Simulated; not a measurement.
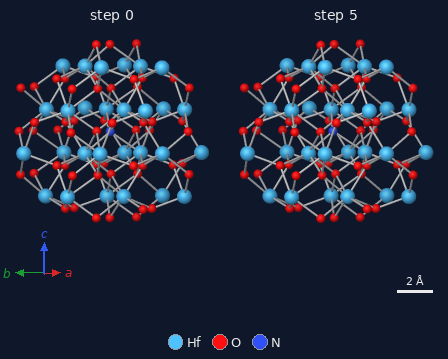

The structure of a defect cell of composition Hf32O63N before (left) and after (right) a relaxation, at one scale.

Style: ball-and-stick. Shown: the atoms within 5.8 Å of the atom that moves most (axes of the cell of the calculation), from a free direction.

Computed with DFT, PBEsol, PAW, plane waves. (plane-wave cutoff 420 eV; k-point mesh 1 × 1 × 1; mesh shifted by (0.25, 0.25, 0.25); collinear spin; atoms relaxed in a fixed cell; force threshold 0.03 eV/Å; at most 80 steps)

Summarise the run.

The atom that moves furthest is the N atom (0.097 Å roughly along [1 3 1]). Largest moves by element: N 0.097 Å, Hf 0.080 Å, O 0.065 Å. The cell doesn't change. Among the contacts that change: Hf–Hf 3.589 → 3.491 Å, Hf–Hf 3.449 → 3.367 Å, Hf–O 2.161 → 2.230 Å, Hf–N 2.217 → 2.285 Å. Bond angles that change, for instance: Hf–N–Hf 126.0° → 131.1°, Hf–N–Hf 102.0° → 97.5°, Hf–O–Hf 111.4° → 108.1°. Over 5 geometry steps the energy falls by 0.918 eV per cell of the calculation. Largest force component: 1.6 eV/Å at the start, 0.03 eV/Å at the end. Cost: 8.9 s on 1 × NVIDIA GB200 with 8 threads of Arm Neoverse-V2, peak memory 2.3 GiB.
